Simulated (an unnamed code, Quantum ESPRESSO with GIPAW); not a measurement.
# From a model of K₂B₄O₇ glass to its ¹¹B spectrum

Borate glass of composition K₆B₁₂O₂₁, as a cell of 39 atoms that classical molecular dynamics quenched from the melt and PBE relaxed. GIPAW shieldings (PBE, Quantum ESPRESSO) of its 12 B atoms became shifts by a line fitted to 4 measured values of crystals (zero: BF₃·OEt₂), with a scatter of 0.2 ppm, and field gradients by the unnamed code gave the quadrupolar shapes. The spectrum is drawn for fast spinning at 14.1 T, each atom's line broadened by 1.5 ppm. The legend counts the atoms of each kind, where the number in square brackets is that of bonded anions.

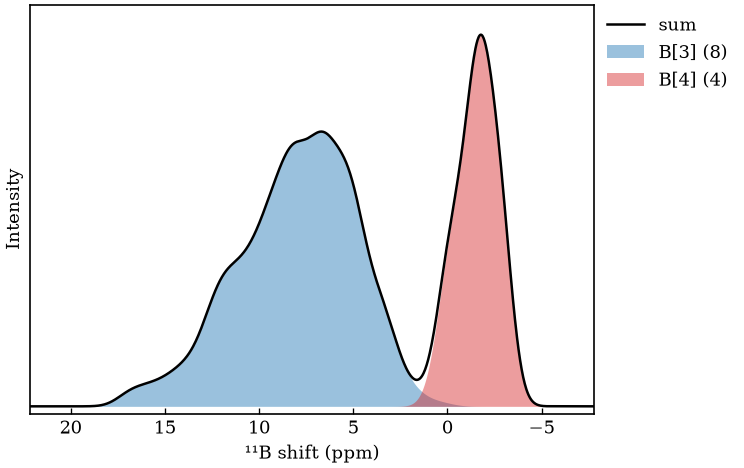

On average the isotropic shift is 11.9 ppm for B[3] and −1.2 ppm for B[4]. Each atom has its own shift. A real glass has so many that they merge into a smooth band; with 12 atoms single humps mean little. At 14.1 T the second-order quadrupolar effect moves the lines to the right of these isotropic shifts, by 2.7 ppm on average, and gives them a tail; both fall with the square of the field. With so few atoms and so fast a quench the model tells how the surroundings show in the spectrum, not how common each is in a real glass.

Values given without a source come from calculations.

Wall times in the study that this comes from, which may hold more runs than are used here (PBE, K2B4O7, 39 atoms), on shared hosts:

| program | run | k-mesh | cutoff | hardware | wall time |
| --- | --- | --- | --- | --- | --- |
| unnamed code | cell relaxation | 2×2×2 | 420 eV | 4 threads of Arm Neoverse V1 | 5.6 min |
| unnamed code | SCF and fields at the nuclei | 2×2×2 | 420 eV | 4 threads of Arm Neoverse V1 | 23 s |

Each time is that of one step. Some steps read the files of earlier runs, which need not all be listed here.

[This study's Quantum ESPRESSO runs used a patched development version (8.0dev).]
